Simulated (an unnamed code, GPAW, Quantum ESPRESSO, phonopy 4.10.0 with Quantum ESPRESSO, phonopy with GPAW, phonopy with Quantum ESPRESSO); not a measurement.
## LiNb (Pm-3m): zone-centre modes from displaced atoms

Aim: the zone-centre modes of LiNb (Pm-3m) from the forces on displaced atoms, in more than one program.

Program: Quantum ESPRESSO 7.5. Level of theory: DFT LDA, scalar-relativistic, plane waves, JTH PAW pseudopotentials (first level). Results are calculated unless marked as measured.

The structure was built from a prototype and need not be the compound's stable phase.

**1. The structure**

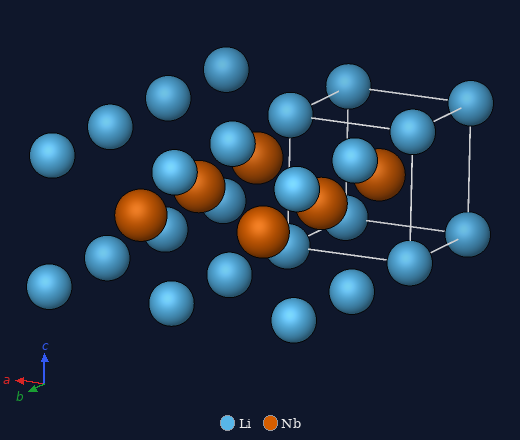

The cell as given, from a free direction (lithium blue, niobium orange). 2×3×1 cells are drawn. Some periodic images of atoms are drawn too.

**2. A first look**

A cheap run with smearing and empty bands tells whether the crystal has a gap, which sets the smearing width and the k meshes later on.

This step: DFT PBEsol, scalar-relativistic, plane waves, PAW; PAW set soft_1 (unnamed code).

The input, input.yaml:

```yaml
crystal:
  lattice:
    - [3.33372218, 0.0, 0.0]
    - [0.0, 3.33372218, 0.0]
    - [0.0, 0.0, 3.33372218]
  atoms:
    - { symbol: Li, position: [0.0, 0.0, 0.0] }
    - { symbol: Nb, position: [0.5, 0.5, 0.5] }
kpoints:
  mp_grid: { grid: [6, 6, 6] }
hamiltonian:
  xc: pbesol
  pseudopotentials: { kind: paw, paw: { folder: soft_1 }, xc_functional: pbe }
scf:
  occupations: { method: gaussian, width: 0.1 }
output:
  forces: true
  stress: true
  eigenvalues: true
```

Launch:

```console
> dft run input.yaml --threads 2 --pin off --max-ram 5120MiB --backend cpu --events-out ev --progress --plain --runs-dir out
```

Numbers of over 12 decimals in the logs are rounded to 6 here.

Output:

```text
Engine: dft, aarch64-unknown-linux-gnu
Pseudopotentials: kind: paw
Pseudopotential: Li, paw, valence charge 3, recommended cutoff 420 eV (normal), soft_1/Li.paw
Pseudopotential: Nb, paw, valence charge 13, recommended cutoff 420 eV (normal), soft_1/Nb.paw
Functional definition: PBEsol
  exchange = pbesol_x
  correlation = pbesol_c
Crystal: 2 atoms, lattice volume = 37.050 Å³
Basis set: ecut = 420 eV, 739 PW (Γ), exchange–correlation on 48×48×48 points (8 copies of the dense FFT grid, shifted against one another)
Bands: 12, of which v1, the nominal top of the filled ones, is band 8 counted from 1 (7 counted from 0)
Symmetry: 48 space group operations
Space group: Pm-3m (ITA 221), of the structure as read, at distance tolerance 3.3e-5 Å
k-points: 20 of 216
Non-local potential: Li, projectors of the file, l = 0: 3, l = 1: 2, l = 2: 1
Non-local potential: Nb, projectors of the file, l = 0: 3, l = 1: 2, l = 2: 2, l = 3: 1
[...]
E_ewald      = -1225.821127
  E_core_change = 0.188710  (= ΣΔE_core)
  E_smearing   = -0.007323  (= −TS)
  E_closure    = -0.000000  (closes the sum)
  Σ components = -4696.751354   (vs F -4696.751354, Δ=0.00e0)
--- Forces (eV/Å), atoms counted from 1 ---
  atom   1  Li    -0.00000000     0.00000000     0.00000000
  atom   2  Nb     0.00000000    -0.00000000     0.00000000
  max |Σ_I F_I| component: 2.38e-29 eV/Å
--- Stress (GPa, compression-positive) ---
      -14.078258       0.000000       0.000000
        0.000000     -14.078258       0.000000
       -0.000000       0.000000     -14.078258
  P = ⅓ Tr σ = -14.0783 GPa (-140.783 kbar)
--- Band table (eV; the first three rows and the last of 20) ---
  k-point 0: bands = [... 4 lower, -22.0679, 4.1426, 7.5073, 7.5073, 11.0974, 11.0974, 11.0974, 15.7943]
  k-point 1: bands = [... 4 lower, -22.0633, 4.5141, 7.6241, 7.7333, 10.5666, 10.5666, 11.1360, 14.7695]
  k-point 2: bands = [... 4 lower, -22.0540, 5.3247, 7.8764, 8.2294, 9.7836, 9.7836, 11.2148, 13.3386]
  k-point 19: bands = [... 4 lower, -22.2331, 7.0369, 7.0369, 7.0369, 12.2723, 12.2723, 14.3717, 14.3717]
[key lines of the parts left out:]
SCF converged after 8 iterations
Free energy (F): -4696.751354 eV
Fermi energy:    8.998963 eV
```

Run time: 0.72 s. Hardware: 2 threads of Arm Neoverse V1, shared host; peak memory 0.26 GiB; 1.2 s of CPU time.

Numbers from this step:

```yaml
pressure: -14.08 GPa
volume_per_atom: 18.53 Å³
gap_on_the_k_mesh: 0 eV
```

No gap opens on this mesh, so smearing is kept; the start stands at -14 GPa.

**3. The level's own cell, Quantum ESPRESSO LDA**

A level has its own equilibrium cell, which is sought here; levels that aren't relaxed below take the first one's cell. Plane waves with JTH PAW potentials: the basis doesn't move with the atoms and converges with the cutoff.

This step: DFT LDA, scalar-relativistic, plane waves, JTH PAW pseudopotentials (Quantum ESPRESSO 7.5).

The input, relax.py:

```python
import os
import numpy as np
from ase.io import read, write
from ase.calculators.espresso import Espresso, EspressoProfile
from ase.constraints import FixSymmetry
from ase.optimize import BFGS
from ase.filters import FrechetCellFilter

def calculator(label):
    return Espresso(profile=EspressoProfile(command='mpirun -n 2 pw.x -nk 2', pseudo_dir=os.path.abspath('pseudo')), directory=label,
                    pseudopotentials={'Li': 'Li.upf', 'Nb': 'Nb.upf'}, kpts=(12, 12, 12),
                    input_data=dict(ecutwfc=68.0, ecutrho=340.0, occupations='smearing', smearing='fd', degauss=0.00735, conv_thr=1e-10,
                                    mixing_beta=0.7, electron_maxstep=200, tprnfor=True, tstress=True))

atoms = read('POSCAR')
atoms.set_constraint(FixSymmetry(atoms, symprec=1e-3))
atoms.calc = calculator('relax')
opt = BFGS(FrechetCellFilter(atoms), trajectory='relax.traj')
if not opt.run(fmax=0.002, steps=80):
    raise RuntimeError('relaxation not converged')
print('cell', atoms.cell.cellpar().round(4), 'volume per atom', round(atoms.get_volume() / len(atoms), 4))
```

The input, POSCAR:

```
Li Nb
 1.0000000000000000
     3.3337221800000001    0.0000000000000000    0.0000000000000000
     0.0000000000000000    3.3337221800000001    0.0000000000000000
     0.0000000000000000    0.0000000000000000    3.3337221800000001
 Li  Nb 
   1   1
Direct
  0.0000000000000000  0.0000000000000000  0.0000000000000000
  0.4999999999999999  0.4999999999999999  0.4999999999999999
```

Launch:

```console
> python relax.py
```

Output:

```text
[clock times left out]
Step          Energy          fmax
BFGS:    0    -4636.574682        1.830580
BFGS:    1    -4636.709590        1.614557
BFGS:    2    -4637.027527        0.748498
BFGS:    3    -4637.081898        0.149345
BFGS:    4    -4637.084207        0.009780
BFGS:    5    -4637.084208        0.000474
cell [ 3.061  3.061  3.061 90.    90.    90.   ] volume per atom 14.3399
```

Relaxation path:

| step | energy less that of the first step (eV) | volume (Å³) |
| --- | --- | --- |
| 1 | 0.0000 | 37.05 |
| 2 | -0.1349 | 35.62 |
| 3 | -0.4528 | 26.57 |
| 4 | -0.5072 | 29.16 |
| 5 | -0.5095 | 28.71 |
| 6 | -0.5095 | 28.68 |

| conventional cell, symmetrised | before | after | change |
| --- | --- | --- | --- |
| a (Å) | 3.334 | 3.061 | -8.2 % |
| b (Å) | 3.334 | 3.061 | -8.2 % |
| c (Å) | 3.334 | 3.061 | -8.2 % |
| volume (Å³/atom) | 18.53 | 14.34 | -22.6 % |

The relaxed structure:

```
Li Nb
1.0
     3.06097    0.00000    0.00000
     0.00000    3.06097    0.00000
     0.00000    0.00000    3.06097
Li Nb
1 1
Direct
  0.00000 0.00000 0.00000
  0.50000 0.50000 0.50000
```

Numbers from this step:

```
volume per atom : 14.34 Å³
```

The cutoff is raised for this step, since the stress converges more slowly than the forces and a low one would shrink the cell.

**4. Displaced cells, Quantum ESPRESSO LDA (own cell)**

At the zone centre all cells move alike, so single atoms of the unit cell are moved, by 0.01 Å along the few directions that symmetry leaves unlike.

The input, forces.py:

```python
import os
import numpy as np
from ase.io import read, write
from ase.calculators.espresso import Espresso, EspressoProfile
from glob import glob

def calculator(label):
    return Espresso(profile=EspressoProfile(command='mpirun -n 2 pw.x -nk 2', pseudo_dir=os.path.abspath('pseudo')), directory=label,
                    pseudopotentials={'Li': 'Li.upf', 'Nb': 'Nb.upf'}, kpts=(12, 12, 12),
                    input_data=dict(ecutwfc=50.0, ecutrho=250.0, occupations='smearing', smearing='fd', degauss=0.00735, conv_thr=1e-10,
                                    mixing_beta=0.7, electron_maxstep=200, tprnfor=True, tstress=False))

forces = []
for name in sorted(glob('POSCAR-*')):
    atoms = read(name, format='vasp')
    atoms.calc = calculator(name.replace('POSCAR', 'disp'))
    forces.append(atoms.get_forces())
    print(name, 'energy', round(atoms.get_potential_energy(), 6), 'eV  largest force', round(float(abs(forces[-1]).max()), 5), 'eV/A', flush=True)
np.save('forces.npy', np.array(forces))
```

The input, POSCAR:

```
Li Nb
 1.0000000000000000
     3.0609703999999991    0.0000000000000000    0.0000000000000000
     0.0000000000000000    3.0609703999999991    0.0000000000000000
     0.0000000000000000    0.0000000000000000    3.0609703999999991
 Li  Nb 
   1   1
Direct
  0.0000000000000000  0.0000000000000000  0.0000000000000000
  0.5000000000000000  0.5000000000000000  0.5000000000000000
```

The input, displace.py:

```python
import phonopy
from phonopy.interface.calculator import read_crystal_structure, write_supercells_with_displacements

cell, info = read_crystal_structure('POSCAR', interface_mode='vasp')
ph = phonopy.Phonopy(cell, supercell_matrix=[1, 1, 1], primitive_matrix='P')
ph.generate_displacements(distance=0.01)
write_supercells_with_displacements('vasp', ph.supercell, ph.supercells_with_displacements)
ph.save('phonopy_disp.yaml')
print(len(ph.supercells_with_displacements), 'displaced supercells of', len(ph.supercell), 'atoms')
```

Launch:

```console
> python displace.py
> python forces.py
```

Output:

```text
POSCAR-001 energy -4637.076071 eV  largest force 0.05547 eV/A
POSCAR-002 energy -4637.076071 eV  largest force 0.05547 eV/A
```

The largest force component is 0.055 eV/Å. The forces are taken at 50 Ry, well under the cutoff of the relaxation, so they carry a larger basis error.

**5. Force constants by phonopy, Quantum ESPRESSO LDA (own cell)**

Forces over shifts give the constants, symmetry fills in the rest, and the drift of the forces is removed so that the acoustic modes vanish at Γ.

The input, phonons.py:

```python
import numpy as np
import phonopy

ph = phonopy.load('phonopy_disp.yaml', produce_fc=False, is_nac=False)
f = np.load('forces.npy')
ph.forces = f - f.mean(axis=1, keepdims=True)
ph.produce_force_constants()
ph.symmetrize_force_constants()
ph.run_qpoints([[0, 0, 0]])
print('THz', np.round(ph.qpoints.frequencies[0], 3))
ph.set_irreps([0, 0, 0], degeneracy_tolerance=0.05)
ph.show_irreps()
```

Launch:

```console
> python phonons.py
```

Output:

```text
THz [-0.    -0.     0.    14.488 14.488 14.488]

-------------------------------
  Irreducible representations
-------------------------------
q-point: [0. 0. 0.]
Point group: m-3m
Point group at q-point: m-3m

Original rotation matrices:

     1         2         3         4         5         6
 --------  --------  --------  --------  --------  --------
  1  0  0  -1  0  0   0 -1  0   0  1  0  -1  0  0   1  0  0
  0  1  0   0 -1  0   1  0  0  -1  0  0   0 -1  0   0  1  0
  0  0  1   0  0 -1   0  0  1   0  0 -1   0  0  1   0  0 -1

     7         8         9        10        11        12
 --------  --------  --------  --------  --------  --------
  0  1  0   0 -1  0   1  0  0  -1  0  0   0 -1  0   0  1  0
 -1  0  0   1  0  0   0 -1  0   0  1  0  -1  0  0   1  0  0
  0  0  1   0  0 -1   0  0 -1   0  0  1   0  0 -1   0  0  1

    13        14        15        16        17        18
 --------  --------  --------  --------  --------  --------
 -1  0  0   1  0  0   0  1  0   0 -1  0   0  0  1   0  0 -1
  0  1  0   0 -1  0   1  0  0  -1  0  0   1  0  0  -1  0  0
  0  0 -1   0  0  1   0  0 -1   0  0  1   0  1  0   0 -1  0

    19        20        21        22        23        24
 --------  --------  --------  --------  --------  --------
  0  0  1   0  0 -1   0  0  1   0  0 -1   0  0  1   0  0 -1
  0 -1  0   0  1  0  -1  0  0   1  0  0   0  1  0   0 -1  0
  1  0  0  -1  0  0   0 -1  0   0  1  0  -1  0  0   1  0  0

    25        26        27        28        29        30
 --------  --------  --------  --------  --------  --------
  0  0 -1   0  0  1   0  0 -1   0  0  1   0  0 -1   0  0  1
  1  0  0  -1  0  0   0 -1  0   0  1  0  -1  0  0   1  0  0
  0 -1  0   0  1  0  -1  0  0   1  0  0   0  1  0   0 -1  0

    31        32        33        34        35        36
 --------  --------  --------  --------  --------  --------
  0  0 -1   0  0  1   0  1  0   0 -1  0   1  0  0  -1  0  0
[...]
37        38        39        40        41        42
 --------  --------  --------  --------  --------  --------
[...]
43        44        45        46        47        48
 --------  --------  --------  --------  --------  --------
[...]
Transformation matrix:

 1.000  0.000  0.000
 0.000  1.000  0.000
 0.000  0.000  1.000

Rotation matrices after transformation matrix:

     E         i        C4        S4       C4^2       sgh
 --------  --------  --------  --------  --------  --------
[...]
C4        S4       C4^2       sgh       C2        sgd
 --------  --------  --------  --------  --------  --------
[...]
C4^2       sgh       C2        sgd       C3        S6
 --------  --------  --------  --------  --------  --------
[...]
C2        sgd       C3        S6        C4        S4
 --------  --------  --------  --------  --------  --------
[...]
C3        S6        C2        sgd       C3        S6
 --------  --------  --------  --------  --------  --------
[...]
C4        S4        C3        S6        C4        S4
 --------  --------  --------  --------  --------  --------
[...]
0  1  0   0 -1  0   0  0  1   0  0 -1   0  0  1   0  0 -1
  1  0  0  -1  0  0   1  0  0  -1  0  0   0 -1  0   0  1  0

    C3        S6        C2        sgd       C3        S6
 --------  --------  --------  --------  --------  --------
  0 -1  0   0  1  0  -1  0  0   1  0  0   0 -1  0   0  1  0
  0  0  1   0  0 -1   0  0  1   0  0 -1   0  0 -1   0  0  1
 -1  0  0   1  0  0   0  1  0   0 -1  0   1  0  0  -1  0  0

    C2        sgd       C3        S6        C4        S4
 --------  --------  --------  --------  --------  --------
 -1  0  0   1  0  0   0  1  0   0 -1  0   1  0  0  -1  0  0
  0  0 -1   0  0  1   0  0 -1   0  0  1   0  0 -1   0  0  1
  0 -1  0   0  1  0  -1  0  0   1  0  0   0  1  0   0 -1  0

Character table:

  1 (  -0.000): T1u
    ( 3,   0.0) ( 3, 180.0) ( 1,   0.0) ( 1, 180.0) ( 1, 180.0) ( 1,   0.0)
    ( 1,   0.0) ( 1, 180.0) ( 1, 180.0) ( 1,   0.0) ( 1, 180.0) ( 1,   0.0)
    ( 1, 180.0) ( 1,   0.0) ( 1, 180.0) ( 1,   0.0) ( 0,   0.0) ( 0,   0.0)
    ( 1, 180.0) ( 1,   0.0) ( 0,   0.0) ( 0,   0.0) ( 1,   0.0) ( 1, 180.0)
    ( 0,   0.0) ( 0,   0.0) ( 1, 180.0) ( 1,   0.0) ( 0,   0.0) ( 0,   0.0)
    ( 1,   0.0) ( 1, 180.0) ( 0,   0.0) ( 0,   0.0) ( 1,   0.0) ( 1, 180.0)
    ( 0,   0.0) ( 0,   0.0) ( 1, 180.0) ( 1,   0.0) ( 0,   0.0) ( 0,   0.0)
    ( 1, 180.0) ( 1,   0.0) ( 0,   0.0) ( 0,   0.0) ( 1,   0.0) ( 1, 180.0)

  4 (  14.488): T1u
    ( 3,   0.0) ( 3, 180.0) ( 1,   0.0) ( 1, 180.0) ( 1, 180.0) ( 1,   0.0)
    ( 1,   0.0) ( 1, 180.0) ( 1, 180.0) ( 1,   0.0) ( 1, 180.0) ( 1,   0.0)
    ( 1, 180.0) ( 1,   0.0) ( 1, 180.0) ( 1,   0.0) ( 0,   0.0) ( 0,   0.0)
    ( 1, 180.0) ( 1,   0.0) ( 0,   0.0) ( 0,   0.0) ( 1,   0.0) ( 1, 180.0)
    ( 0,   0.0) ( 0,   0.0) ( 1, 180.0) ( 1,   0.0) ( 0,   0.0) ( 0,   0.0)
    ( 1,   0.0) ( 1, 180.0) ( 0,   0.0) ( 0,   0.0) ( 1,   0.0) ( 1, 180.0)
    ( 0,   0.0) ( 0,   0.0) ( 1, 180.0) ( 1,   0.0) ( 0,   0.0) ( 0,   0.0)
    ( 1, 180.0) ( 1,   0.0) ( 0,   0.0) ( 0,   0.0) ( 1,   0.0) ( 1, 180.0)
```

Worked out from the results:

```yaml
highest_optical_zone_centre_mode_no_lo_to_term: 483.3 cm⁻¹
lowest_optical_zone_centre_mode: 483.3 cm⁻¹
```

No LO-TO term; unit eigenvectors of the mass-weighted matrix. Modes at Γ, with each element's share of the kinetic energy:

| mode | frequency (cm⁻¹) | symmetry | Li % | Nb % |
| --- | --- | --- | --- | --- |
| 1 | 0.0 | T1u | 7 | 93 |
| 2 | 0.0 | T1u | 7 | 93 |
| 3 | 0.0 | T1u | 7 | 93 |
| 4 | 483.3 | T1u | 93 | 7 |
| 5 | 483.3 | T1u | 93 | 7 |
| 6 | 483.3 | T1u | 93 | 7 |

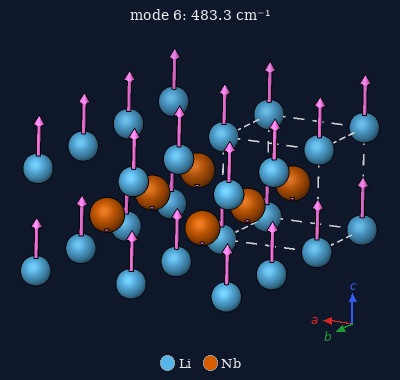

Displacement patterns of mode 6 at Γ; arrows are exaggerated. 2×3×1 cells are drawn. Some periodic images of atoms are drawn too.

The lowest optical mode at Γ lies at 483 cm⁻¹.

**6. Relaxing the cell, GPAW LDA**

A level has its own equilibrium cell, which is sought here; levels that aren't relaxed below take the first one's cell. Plane waves don't move with the atoms and converge with the cutoff; the PAW setups add fixed atomic parts.

This step: DFT LDA, scalar-relativistic, plane waves, GPAW PAW setups (GPAW 26.7.0).

The input, relax.py:

```python
import os
import numpy as np
from ase.io import read, write
from gpaw import GPAW, PW, FermiDirac
from ase.constraints import FixSymmetry
from ase.optimize import BFGS
from ase.filters import FrechetCellFilter

def calculator(label):
    return GPAW(mode=PW(850), xc='LDA', kpts={'size': (14, 14, 14), 'gamma': True}, occupations=FermiDirac(0.1),
                convergence={'forces': 1e-4, 'density': 1e-7}, maxiter=200, txt=label + '.txt')

atoms = read('POSCAR')
atoms.set_constraint(FixSymmetry(atoms, symprec=1e-3))
atoms.calc = calculator('relax')
opt = BFGS(FrechetCellFilter(atoms), trajectory='relax.traj')
if not opt.run(fmax=0.002, steps=80):
    raise RuntimeError('relaxation not converged')
print('cell', atoms.cell.cellpar().round(4), 'volume per atom', round(atoms.get_volume() / len(atoms), 4))
```

POSCAR is that of step 4.

Launch:

```console
> mpirun -n 2 gpaw python relax.py
```

Output:

```text
[clock times left out]
Step          Energy          fmax
BFGS:    0      -12.139323        0.041627
BFGS:    1      -12.139391        0.033383
BFGS:    2      -12.139513        0.000134
cell [ 3.0656  3.0656  3.0656 90.     90.     90.    ] volume per atom 14.4047
cell [ 3.0656  3.0656  3.0656 90.     90.     90.    ] volume per atom 14.4047
```

Relaxation path:

| step | energy less that of the first step (eV) | volume (Å³) |
| --- | --- | --- |
| 1 | 0.0000 | 28.68 |
| 2 | -0.0001 | 28.71 |
| 3 | -0.0002 | 28.81 |

| conventional cell, symmetrised | before | after | change |
| --- | --- | --- | --- |
| a (Å) | 3.061 | 3.066 | +0.2 % |
| b (Å) | 3.061 | 3.066 | +0.2 % |
| c (Å) | 3.061 | 3.066 | +0.2 % |
| volume (Å³/atom) | 14.34 | 14.40 | +0.5 % |

The relaxed structure:

```cif
data_structure
_symmetry_space_group_name_H-M 'P 1'
_symmetry_Int_Tables_number 1
_cell_length_a 3.0656
_cell_length_b 3.0656
_cell_length_c 3.0656
_cell_angle_alpha 90.000
_cell_angle_beta 90.000
_cell_angle_gamma 90.000
_cell_volume 28.81
loop_
_atom_site_label
_atom_site_type_symbol
_atom_site_fract_x
_atom_site_fract_y
_atom_site_fract_z
_atom_site_occupancy
Li1 Li 0.00000 0.00000 0.00000 1
Nb2 Nb 0.50000 0.50000 0.50000 1
```

Numbers from this step:

| Property | Result |
| --- | --- |
| volume per atom | 14.40 Å³ |

Its volume is 0.5 % above that of the first level. The cutoff is raised for this step, since the stress converges more slowly than the forces and a low one would shrink the cell.

**7. Displaced cells, GPAW LDA (own cell)**

The input, forces.py:

```python
import os
import numpy as np
from ase.io import read, write
from gpaw import GPAW, PW, FermiDirac
from glob import glob
from ase.parallel import parprint, world

def calculator(label):
    return GPAW(mode=PW(650), xc='LDA', kpts={'size': (14, 14, 14), 'gamma': True}, occupations=FermiDirac(0.1),
                convergence={'forces': 1e-4, 'density': 1e-7}, maxiter=200, txt=label + '.txt')

forces = []
for name in sorted(glob('POSCAR-*')):
    atoms = read(name, format='vasp')
    atoms.calc = calculator(name.replace('POSCAR', 'disp'))
    forces.append(atoms.get_forces())
    parprint(name, 'energy', round(atoms.get_potential_energy(), 6), 'eV  largest force', round(float(abs(forces[-1]).max()), 5), 'eV/A', flush=True)
if world.rank == 0:
    np.save('forces.npy', np.array(forces))
```

The input, POSCAR:

```
Li Nb
 1.0000000000000000
     3.0655692000000014    0.0000000000000000    0.0000000000000000
     0.0000000000000000    3.0655692000000014    0.0000000000000000
     0.0000000000000000    0.0000000000000000    3.0655692000000014
 Li  Nb 
   1   1
Direct
  0.0000000000000000  0.0000000000000000  0.0000000000000000
  0.4999999999999999  0.4999999999999999  0.4999999999999999
```

displace.py is that of step 4.

Launch:

```console
> python displace.py
> mpirun -n 2 gpaw python forces.py
```

Output:

```text
POSCAR-001 energy -12.118829 eV  largest force 0.05639 eV/A
POSCAR-002 energy -12.118829 eV  largest force 0.05639 eV/A
```

Numbers from this step:

| Property | Result |
| --- | --- |
| net force left over, by displaced cell | 0, 0 eV/Å |

The largest force component is 0.056 eV/Å. The forces are taken at 650 eV, well under the cutoff of the relaxation, so they carry a larger basis error.

[end of part 1 of 2]

[Host names and launcher messages were left out of these logs when they were recorded.]

[Logs are printed without paths, hosts, clocks, repeated set-up lines and the standing remarks that a program may print on its own settings, such as how far it seeks lower states.]

[Hosts, paths, dates, database ids (printed as entryN), source tags and the programs' standing remarks are cut or masked in the printed files.]
